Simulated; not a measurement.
# Geometry relaxation of Re

The run: geometry relaxation of Re (2 atoms in the cell). Method and program: DFT, LDA, PAW with the program's default frozen-core files, scalar-relativistic, no spin polarisation.

The structure was built on a prototype by a generator; it need not be a known phase. It belongs to a series of runs on one base structure; here: cell relaxed at zero pressure.

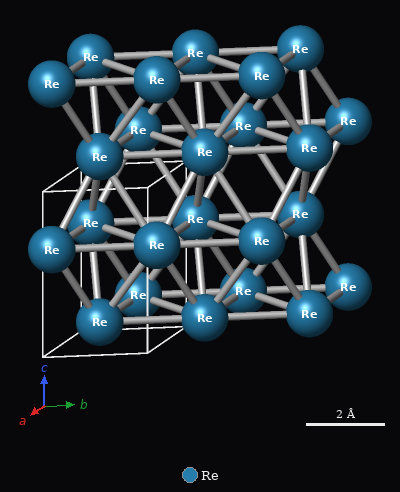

Fig. 1: The starting structure (ball-and-stick view of the cell of the calculation, repeated 2 × 3 × 2, seen slightly off an axis). An atom can appear more than once, as a periodic image.

## Input file
```yaml
crystal:
  lattice:
    - [2.7339081302, 0.0, 0.0]
    - [-1.3669540651, 2.3676338924, 0.0]
    - [0.0, 0.0, 4.428931171]
  atoms:
    - { symbol: Re, position: [0.3333333333, 0.6666666667, 0.25] }
    - { symbol: Re, position: [0.6666666667, 0.3333333333, 0.75] }
kpoints:
  mp_grid: { grid: [18, 18, 10] }
scf:
  occupations: { method: fermi_dirac, width: 0.08 }
hamiltonian:
  xc: lda
  pseudopotentials: { kind: paw }
output:
  forces: true
  stress: true
relax:
  f_tol: 0.005
  max_steps: 40
  cell: {}
```

Hardware: 1 thread of Arm Neoverse V1, 112 GiB of memory available, shared host.

Run as:
```bash
dft run input.yaml --threads 1 --pin off --max-ram 2048MiB --backend cpu --events-out ev --progress --plain --runs-dir out
```

## What the program printed
```
Engine: dft, aarch64-unknown-linux-gnu
Pseudopotentials: kind: paw
Pseudopotential: Re, paw, valence charge 15, recommended cutoff 420 eV (normal), Re.paw
Functional definition: SPW92
  exchange = slater_x
  correlation = pw_c
Crystal: 2 atoms, lattice volume = 28.668 Å³
Basis set: ecut = 420 eV, 573 PW (Γ)
Bands: 19, of which v1, the nominal top of the filled ones, is band 15 counted from 1 (14 counted from 0)
Symmetry: 24 space group operations
Space group: P63/mmc (ITA 194), of the structure as read, at distance tolerance 3.1e-5 Å
k-points: 222 of 3240
Non-local potential: Re, projectors of the file, l = 0: 3, l = 1: 2, l = 2: 2, l = 3: 1
PAW form: soft (Blöchl's): semilocal exchange-correlation on the pseudo side does not see the compensation charge
PAW frozen core: Re, regenerated for the run's functional, and the local potential with it (the file was generated under x = pbe(κ = 0.804, μ = 0.2195149727645171), c = pbe(β = 0.06672455060314922))
PAW one-centre angular grid: Re, 590 points (default); XC on 64 Gauss nodes
Initial density: superposition of atomic densities (neutral atoms: chi_scale 0, normalization atom), corrected by the library's trained network
Initial wavefunctions: pseudopotential atomic-orbital guess
Functional: x = slater, c = lda
SCF iter   1: F=—  HF=-21215.318162 eV  |F-HF|=—  |Δ(HF+E_count)|=         —  Δρ=1.02e-2  dr2=1.35e-2  ethr=1.77e-3  ⟨swp⟩=5.4  Hψ=19180  notcnv=0
preconditioner: auto → none  [metal: Δε(μ)=0.016 eV  Ē_g=6.268 eV  σ=0.080 eV  W_gap=0.05  n_scr=8 (ndim 8)  ℏωp=25.9 eV  f_vac=0.000  D(μ)=1.62/eV (n_scr^D=22)  sad-step TF]
SCF iter   2: F=—  HF=-21215.317171 eV  |F-HF|=—  |Δ(HF+E_count)|=   9.91e-4  Δρ=6.01e-3  dr2=4.92e-3  ethr=4.51e-5  ⟨swp⟩=1.2  Hψ=6150  notcnv=0
SCF iter   3: F=—  HF=-21215.316382 eV  |F-HF|=—  |Δ(HF+E_count)|=   7.89e-4  Δρ=3.07e-4  dr2=1.10e-5  ethr=1.64e-5  ⟨swp⟩=2.0  Hψ=5634  notcnv=0
SCF iter   4: F=—  HF=-21215.316379 eV  |F-HF|=—  |Δ(HF+E_count)|=   2.83e-6  Δρ=8.45e-5  dr2=1.38e-6  ethr=3.66e-8  ⟨swp⟩=2.0  Hψ=7097  notcnv=0
iter 5 did not close the SCF: its close was put off for the readings that it lacked (scf_convergence_deferred on its scf_iter line)
SCF iter   5: F=-21215.316379 eV  HF=-21215.316379 eV  |F-HF|=4.43e-9  |Δ(HF+E_count)|=   6.08e-7  Δρ=1.52e-5  dr2=2.00e-8  ethr=4.62e-9  ⟨swp⟩=3.0  Hψ=8011  notcnv=0
SCF iter   6: F=-21215.316379 eV  HF=-21215.316379 eV  |F-HF|=5.46e-11  |Δ(HF+E_count)|=   2.67e-9  Δρ=2.11e-6  dr2=4.89e-10  ethr=6.67e-11  ⟨swp⟩=1.5  Hψ=13114  notcnv=0
SCF 1 converged in 6 iterations: F = -21215.316379 eV  dr2 = 4.89e-10
  greatest PAW one-centre occupation: 0.999 electrons in one spin orbital (limit 2), on the Re atom at site 1 (counted from 0), in its partial waves of l = 0
relax step   1: F+E_penalty+E_count = -21215.31637870 eV  Δ(F+E_penalty+E_count) = +0.000e0 eV  max|allowed force component| = 4.626e-18 eV/Å  Δτ_max = 0.0000 Å  P = +0.009 GPa  Ω = 28.668 Å³  (6 SCF iters, dr2 threshold 1.00e-7 eV, accepted)
Crystal: 2 atoms, lattice volume = 28.676 Å³
Initial density: handed on by an earlier stage of this run
Initial wavefunctions: those handed on with the density
iter 1 solved again at ethr=1.64e-6 eV; its pass at ethr=3.10e-3 eV (dr2=4.92e-4 eV) is discarded
SCF iter   1: F=—  HF=-21215.316521 eV  |F-HF|=—  |Δ(HF+E_count)|=         —  Δρ=1.84e-3  dr2=7.18e-4  ethr=1.64e-6  ⟨swp⟩=2.2  Hψ=22857  notcnv=0
preconditioner: auto → none  [metal: Δε(μ)=0.005 eV  Ē_g=6.282 eV  σ=0.080 eV  W_gap=0.02  n_scr=8 (ndim 8)  ℏωp=25.9 eV  f_vac=0.000  D(μ)=1.68/eV (n_scr^D=22)]
SCF iter   2: F=—  HF=-21215.316240 eV  |F-HF|=—  |Δ(HF+E_count)|=   2.81e-4  Δρ=5.36e-4  dr2=3.49e-5  ethr=1.64e-6  ⟨swp⟩=2.3  Hψ=6303  notcnv=0
SCF iter   3: F=—  HF=-21215.316229 eV  |F-HF|=—  |Δ(HF+E_count)|=   1.13e-5  Δρ=1.39e-4  dr2=1.54e-6  ethr=1.16e-7  ⟨swp⟩=2.3  Hψ=5478  notcnv=0
iter 4 did not close the SCF: its close was put off for the readings that it lacked (scf_convergence_deferred on its scf_iter line)
SCF iter   4: F=-21215.316228 eV  HF=-21215.316228 eV  |F-HF|=9.90e-9  |Δ(HF+E_count)|=   3.36e-7  Δρ=8.34e-6  dr2=1.40e-8  ethr=5.12e-9  ⟨swp⟩=1.5  Hψ=5038  notcnv=0
iter 5 did not close the SCF: its close was put off for the readings that it lacked (scf_convergence_deferred on its scf_iter line)
SCF iter   5: F=-21215.316228 eV  HF=-21215.316228 eV  |F-HF|=6.55e-11  |Δ(HF+E_count)|=   4.89e-9  Δρ=1.79e-6  dr2=3.29e-10  ethr=4.66e-11  ⟨swp⟩=2.0  Hψ=7313  notcnv=0
SCF iter   6: F=-21215.316228 eV  HF=-21215.316228 eV  |F-HF|=7.28e-12  |Δ(HF+E_count)|=  1.46e-11  Δρ=3.87e-7  dr2=1.36e-11  ethr=1.10e-12  ⟨swp⟩=1.0  Hψ=12304  notcnv=0
SCF 2 converged in 6 iterations: F = -21215.316228 eV  dr2 = 1.36e-11
relax step   2: F+E_penalty+E_count = -21215.31622821 eV  Δ(F+E_penalty+E_count) = +1.505e-4 eV  max|allowed force component| = 1.527e-16 eV/Å  Δτ_max = 0.0000 Å  P = -0.074 GPa  Ω = 28.676 Å³  energy of the carried Pulay correction = -5.366e-6 eV  (6 SCF iters, dr2 threshold 2.00e-7 eV, rejected (line search))
Crystal: 2 atoms, lattice volume = 28.669 Å³
iter 1 solved again at ethr=4.08e-7 eV; its pass at ethr=3.10e-3 eV (dr2=1.22e-4 eV) is discarded
SCF iter   1: F=—  HF=-21215.317083 eV  |F-HF|=—  |Δ(HF+E_count)|=         —  Δρ=9.75e-4  dr2=2.03e-4  ethr=4.08e-7  ⟨swp⟩=2.6  Hψ=22294  notcnv=0
eigensolver tolerance schedule calibrated: the retry pair's looser diagonalisation under-reported the residual by θ = 0.40 (0.10/decade); ethr = c·dr2/N_el runs at the constant in force after the calibration composes with the one it found (an armed cap, an earlier calibration), c = 9.6e-2
preconditioner: auto → none  [metal: Δε(μ)=0.017 eV  Ē_g=6.287 eV  σ=0.080 eV  W_gap=0.05  n_scr=8 (ndim 8)  ℏωp=25.9 eV  f_vac=0.000  D(μ)=1.64/eV (n_scr^D=22)]
SCF iter   2: F=—  HF=-21215.317003 eV  |F-HF|=—  |Δ(HF+E_count)|=   7.98e-5  Δρ=2.83e-4  dr2=9.70e-6  ethr=4.08e-7  ⟨swp⟩=2.2  Hψ=6304  notcnv=0
SCF iter   3: F=—  HF=-21215.317001 eV  |F-HF|=—  |Δ(HF+E_count)|=   2.90e-6  Δρ=7.43e-5  dr2=4.39e-7  ethr=3.09e-8  ⟨swp⟩=2.4  Hψ=5462  notcnv=0
SCF iter   4: F=—  HF=-21215.317000 eV  |F-HF|=—  |Δ(HF+E_count)|=   3.05e-7  Δρ=4.32e-6  dr2=3.57e-9  ethr=1.40e-9  ⟨swp⟩=1.4  Hψ=4845  notcnv=0
SCF iter   5: F=—  HF=-21215.317000 eV  |F-HF|=—  |Δ(HF+E_count)|=   1.61e-9  Δρ=7.96e-7  dr2=7.66e-11  ethr=1.14e-11  ⟨swp⟩=2.1  Hψ=7294  notcnv=0
SCF iter   6: F=-21215.317000 eV  HF=-21215.317000 eV  |F-HF|=3.64e-12  |Δ(HF+E_count)|=  1.82e-11  Δρ=2.10e-7  dr2=2.99e-12  ethr=1.00e-12  ⟨swp⟩=5.7  Hψ=17310  notcnv=0
SCF 3 converged in 6 iterations: F = -21215.317000 eV  dr2 = 2.99e-12
relax step   3: F+E_penalty+E_count = -21215.31700026 eV  Δ(F+E_penalty+E_count) = -6.216e-4 eV  max|allowed force component| = 3.469e-17 eV/Å  Δτ_max = 0.0000 Å  P = -0.005 GPa  Ω = 28.669 Å³  energy of the carried Pulay correction = -6.167e-7 eV  (6 SCF iters, accepted)
Initial wavefunctions: pseudopotential atomic-orbital guess (no wavefunctions were taken with the density)
iter 1 solved again at ethr=2.37e-8 eV; its pass at ethr=3.10e-3 eV (dr2=7.10e-6 eV) is discarded
SCF iter   1: F=—  HF=-21215.316997 eV  |F-HF|=—  |Δ(HF+E_count)|=         —  Δρ=9.04e-6  dr2=2.30e-9  ethr=2.37e-8  ⟨swp⟩=3.6  Hψ=30392  notcnv=0
preconditioner: auto → none  [metal: Δε(μ)=0.016 eV  Ē_g=6.287 eV  σ=0.080 eV  W_gap=0.05  n_scr=8 (ndim 8)  ℏωp=25.9 eV  f_vac=0.000  D(μ)=1.65/eV (n_scr^D=22)]
SCF iter   2: F=—  HF=-21215.316997 eV  |F-HF|=—  |Δ(HF+E_count)|=   4.54e-7  Δρ=4.37e-6  dr2=5.01e-10  ethr=7.65e-12  ⟨swp⟩=2.5  Hψ=7836  notcnv=0
iter 3 did not close the SCF: its close was put off for the readings that it lacked (scf_convergence_deferred on its scf_iter line)
SCF iter   3: F=-21215.316997 eV  HF=-21215.316997 eV  |F-HF|=2.55e-11  |Δ(HF+E_count)|=  2.18e-10  Δρ=3.10e-7  dr2=1.21e-11  ethr=1.67e-12  ⟨swp⟩=2.1  Hψ=7363  notcnv=0
iter 4 did not close the SCF: its close was put off for the readings that it lacked (scf_convergence_deferred on its scf_iter line)
SCF iter   4: F=-21215.316997 eV  HF=-21215.316997 eV  |F-HF|=3.64e-12  |Δ(HF+E_count)|=  1.82e-11  Δρ=7.92e-8  dr2=2.94e-13  ethr=1.00e-12  ⟨swp⟩=1.0  Hψ=4218  notcnv=0
iter 5 did not close the SCF: its close was put off for the readings that it lacked (scf_convergence_deferred on its scf_iter line)
SCF iter   5: F=-21215.316997 eV  HF=-21215.316997 eV  |F-HF|=3.64e-12  |Δ(HF+E_count)|=    0.00e0  Δρ=7.68e-9  dr2=3.12e-15  ethr=1.00e-12  ⟨swp⟩=1.0  Hψ=4218  notcnv=0
iter 6 did not close the SCF: its close was put off for the readings that it lacked (scf_convergence_deferred on its scf_iter line)
SCF iter   6: F=-21215.316997 eV  HF=-21215.316997 eV  |F-HF|=1.09e-11  |Δ(HF+E_count)|=  3.64e-12  Δρ=7.73e-10  dr2=1.44e-16  ethr=1.00e-12  ⟨swp⟩=1.0  Hψ=4218  notcnv=0
SCF iter   7: F=-21215.316997 eV  HF=-21215.316997 eV  |F-HF|=3.64e-12  |Δ(HF+E_count)|=  3.64e-12  Δρ=2.06e-10  dr2=5.92e-18  ethr=1.00e-12  ⟨swp⟩=2.0  Hψ=10171  notcnv=0
SCF 4 converged in 7 iterations: F = -21215.316997 eV  dr2 = 5.92e-18
relax step   4: F+E_penalty+E_count = -21215.31699690 eV  Δ(F+E_penalty+E_count) = +3.363e-6 eV  max|allowed force component| = 3.469e-17 eV/Å  Δτ_max = 0.0000 Å  P = -0.005 GPa  Ω = 28.669 Å³  stress off target by 5.19e-3 GPa  SCF on the basis re-selected at this cell (its energy is not comparable with the rows above)  (7 SCF iters)
```

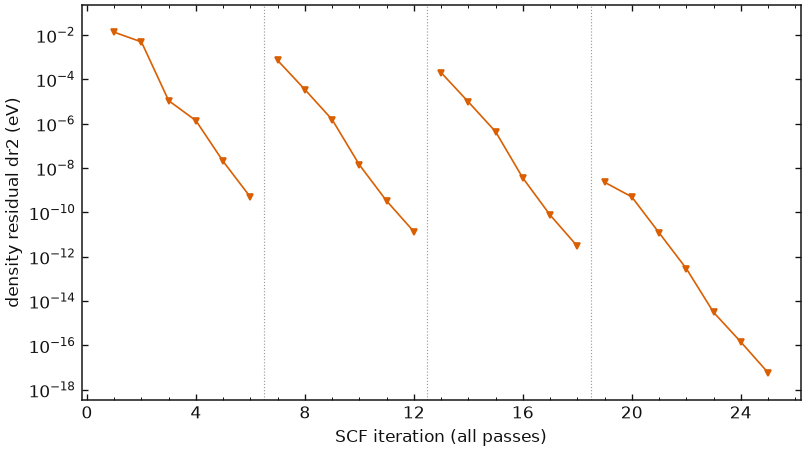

Fig. 2: Convergence of the self-consistent field: density residual dr2 against the SCF iteration. The dotted lines part the SCF passes of the relaxation: geometry steps, rejected trials and re-solves on a re-selected basis. The passes take 6, 6, 6 and 7 iterations.

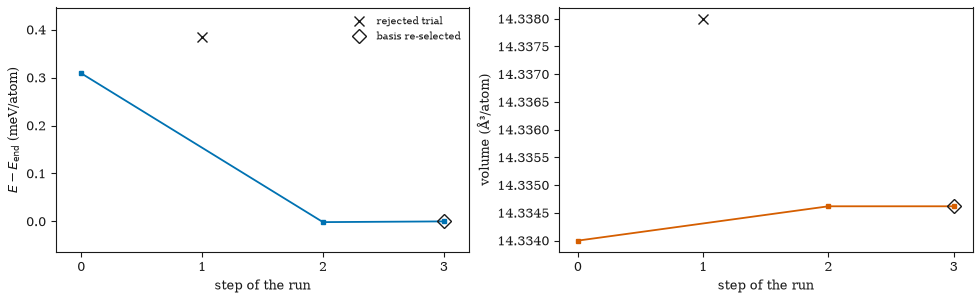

Fig. 3: Progress of the relaxation, step by step (the first geometry is step 0 here and step 1 in the log). After 2 geometry steps the energy has fallen by 0.3 meV per atom. All forces vanish by symmetry, so only the cell relaxes. Pressure: 0.01 GPa at the start and 0.00 GPa at the end. The line search rejected the trial step at point 1 (counted from 0) and went back. No atom moves by more than 0.005 Å relative to the cell. Among the contacts that change: Re1–Re1 2.734 → 2.738 Å, Re1–Re2 2.719 → 2.715 Å. The space group stays P6_3/mmc (No. 194). A last SCF at the same geometry on a re-selected plane-wave basis shifts the energy by +0.0 meV per atom. (Atoms are counted from 1 in the order of the input.)

```
basis re-selected at this cell: Δ(F+E_penalty+E_count) = +3.363e-6 eV, ΔP = +0.000 GPa vs the last step (what re-selecting the basis moved, of the pressure what is left beyond the Pulay correction that the steps carried, after the strain that the cell walked since its last selection, with what the two solves' SCF thresholds leave and, on support functions, any second-order correction that the steps lacked; it is no measure of the basis error at this ecutwfc). This SCF's stress stands 5.19e-3 GPa from its target on what of the cell is left free (relax.cell.stress_tol is 5.00e-2 GPa) and its largest allowed force component is 3.47e-17 eV/Å (relax.f_tol is 5.00e-3 eV/Å): within both
SCF converged after 7 iterations
Free energy (F): -21215.316997 eV
Harris-Foulkes:  -21215.316997 eV  (|F-HF|=3.64e-12)
Internal energy: -21215.282268 eV  (E = F + TS)
E sigma→0 (E₀):  -21215.299633 eV
Entropy (-TS):   -0.034728 eV (-17.364 meV/atom)
Fermi energy:    24.355576 eV
--- Per-component energies (eV) ---
  E_band       = -132.313621
  E_kinetic    = 1087.538990
  E_local      = -1485.342249  (includes V_loc(G=0)·N_el)
  E_nonlocal   = 107.881815
  E_hartree    = 533.209114
  E_xc         = -803.421025
  E_vxc        = -611.505608  (∫ρ·V_xc dr)
  E_paw        = -16803.820889  (= ΣΔE_a)
  E_vpaw       = -297.304637  (= ΣTr[D̂ρ^β])
  E_aug_tail   = -0.000160  (compensation charges beyond the density's cutoff)
  E_ewald      = -3851.966017
  E_core_change = 0.638152  (= ΣΔE_core)
  E_smearing   = -0.034728  (= −TS)
  E_closure    = 0.000000  (closes the sum)
  Σ components = -21215.316997   (vs F -21215.316997, Δ=0.00e0)
--- Forces (eV/Å), atoms counted from 1 ---
  atom   1  Re     0.00000000     0.00000000     0.00000000
  atom   2  Re     0.00000000    -0.00000000     0.00000000
  max |Σ_I F_I| component: 2.78e-17 eV/Å
--- Stress (GPa, compression-positive) ---
       -0.005193       0.000000       0.000000
        0.000000      -0.005193       0.000000
        0.000000       0.000000      -0.003842
  P = ⅓ Tr σ = -0.0047 GPa (-0.047 kbar)
--- Relaxed structure (3 steps of the walk, 2 accepted, 1 SCFs on fresh bases) ---
  F+E_penalty+E_count = -21215.31699690 eV   max|allowed force component| = 3.469e-17 eV/Å   (the final SCF, on the basis selected at the relaxed cell)
  cell:  # Å, volume = 28.6692 Å³
    - [2.738243472246149, 0.0, 0.0]
    - [-1.3691217361230745, 2.3713884087120745, 0.0]
    - [0.0, 0.0, 4.415109736097987]
  atoms:
    - { symbol: Re, position: [0.33333333333333337, 0.6666666666666667, 0.25] }
    - { symbol: Re, position: [0.6666666666666665, 0.33333333333333337, 0.75] }
```

## Trajectory as extended XYZ (Å, eV, eV/Å), 4 frames, from step=1 to step=4
```
2
Lattice="2.7339 0.0000 0.0000 -1.3670 2.3676 0.0000 0.0000 0.0000 4.4289" Properties=species:S:1:pos:R:3:forces:R:3 step=1 energy=-21215.31638 pressure_GPa=0.01
Re    0.0000    1.5784    1.1072    0.0000   0.0000   0.0000
Re    1.3670    0.7892    3.3217    0.0000   0.0000   0.0000
2
Lattice="2.7432 0.0000 0.0000 -1.3716 2.3757 0.0000 0.0000 0.0000 4.4001" Properties=species:S:1:pos:R:3:forces:R:3 step=2 energy=-21215.31623 pressure_GPa=-0.07 accepted=F
Re    0.0000    1.5838    1.1000    0.0000   0.0000   0.0000
Re    1.3716    0.7919    3.3001    0.0000   0.0000   0.0000
2
Lattice="2.7382 0.0000 0.0000 -1.3691 2.3714 0.0000 0.0000 0.0000 4.4151" Properties=species:S:1:pos:R:3:forces:R:3 step=3 energy=-21215.31700 pressure_GPa=-0.00
Re    0.0000    1.5809    1.1038    0.0000   0.0000   0.0000
Re    1.3691    0.7905    3.3113    0.0000   0.0000   0.0000
2
Lattice="2.7382 0.0000 0.0000 -1.3691 2.3714 0.0000 0.0000 0.0000 4.4151" Properties=species:S:1:pos:R:3:forces:R:3 step=4 energy=-21215.31700 pressure_GPa=-0.00
Re    0.0000    1.5809    1.1038    0.0000   0.0000   0.0000
Re    1.3691    0.7905    3.3113    0.0000   0.0000   0.0000
```

## Results in brief

```json
{"quantity": "outcome", "value": "converged"}
{"quantity": "space group (tolerance 0.01 Å)", "value": "P6₃/mmc (194)"}
{"quantity": "electrons treated", "value": "30"}
{"quantity": "free energy", "value": "−21215.3170 eV"}
{"quantity": "Fermi energy", "value": "24.356 eV"}
{"quantity": "pressure", "value": "0.00 GPa"}
{"quantity": "final volume", "value": "28.67 Å³"}
{"quantity": "largest force (length of the vector) at the end", "value": "under 0.001 eV/Å"}
{"quantity": "final cell", "value": "a = 2.738 Å, b = 2.738 Å, c = 4.415 Å, α = 90.00°, β = 90.00°, γ = 120.00°"}
{"quantity": "wall time", "value": "24 s"}
{"quantity": "peak memory", "value": "0.37 GiB"}
```

## Notes

Spin–orbit coupling is left out, which matters for Re.
